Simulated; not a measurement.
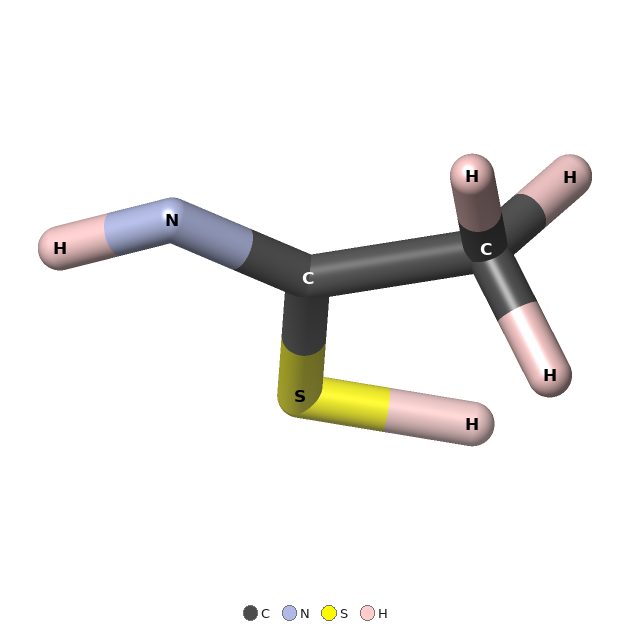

The picture shows the input geometry.

Input file:

```yaml
crystal:
  periodic: [false, false, false]
  atoms:
    - {symbol: C, position_ang: [0.539695, 0.823314, -0.338434]}
    - {symbol: C, position_ang: [-0.043788, -0.522728, -0.054458]}
    - {symbol: N, position_ang: [0.371497, -1.552373, -0.654532]}
    - {symbol: S, position_ang: [-1.341463, -0.591104, 1.162817]}
    - {symbol: H, position_ang: [0.969203, 1.255295, 0.568803]}
    - {symbol: H, position_ang: [-0.231340, 1.507662, -0.700871]}
    - {symbol: H, position_ang: [1.316654, 0.718669, -1.094041]}
    - {symbol: H, position_ang: [-0.111779, -2.401826, -0.366375]}
    - {symbol: H, position_ang: [-1.380180, 0.716693, 1.459794]}
basis:
  gaussian: {orbitals: def2-SVP}
hamiltonian: {xc: {name: revPBE}}
md: {timestep: 0.5 fs, n_steps: 20, ensemble: nve, temperature: 700, initial_velocities: maxwell_boltzmann, seed: 141}
```

It was started with:

```sh
dft run in.yaml --threads 2 --pin off --events-out ev --progress --plain --max-ram 4352MiB
```

Result (its end):

```
mean field -14471.29234949 eV, -531.8101848495 hartree, gradient 1.6e-5 eV, S^2 0.000000; 1 other end points of the search recorded, 0 dependent functions left out
the calculation of the forces begins
reference -14471.29238588 eV, -531.8101861867 hartree; 20, 20 occupied and 65, 65 virtual orbitals, 983 factors
md step    20: t =    10.00 fs  T =   461.7 K  F+E_penalty+E_count = -14471.29234949 eV  E_kin = 0.417725 eV  conserved = -14470.87462457 eV  (30 SCF iters)
Total energy: -14471.29238588 eV, -531.8101861867 hartree
Atom 0 at     0.560995     0.791952    -0.369300 Å, force    -0.346548     1.716980     2.384265 eV/Å
Atom 1 at    -0.008625    -0.532595    -0.001783 Å, force     0.523903    -0.895377    -1.575692 eV/Å
Atom 2 at     0.407545    -1.544463    -0.715437 Å, force    -0.570553     0.785064     1.050485 eV/Å
Atom 3 at    -1.373102    -0.581059     1.187598 Å, force     0.122882    -2.265350    -0.320608 eV/Å
Atom 4 at     0.993117     1.378230     0.512111 Å, force    -0.326870    -0.600966    -0.554103 eV/Å
Atom 5 at    -0.236317     1.431610    -0.744441 Å, force    -0.693235     0.465086    -0.204327 eV/Å
Atom 6 at     1.289481     0.779125    -1.136354 Å, force     1.301932    -0.593741    -1.181359 eV/Å
Atom 7 at    -0.123524    -2.395807    -0.496027 Å, force    -0.132599    -0.414729     0.156977 eV/Å
Atom 8 at    -1.527618     0.665217     1.530299 Å, force     0.121089     1.803032     0.244362 eV/Å
Dipole moment:    -0.159906     0.358666     0.171384 e Å
```

Self-consistency was reached.

The calculation behind this (9 atoms in its input) took 11 s (wall time) on 2 threads of AMD EPYC 9R45. The host was shared with other jobs. The program was a development build.
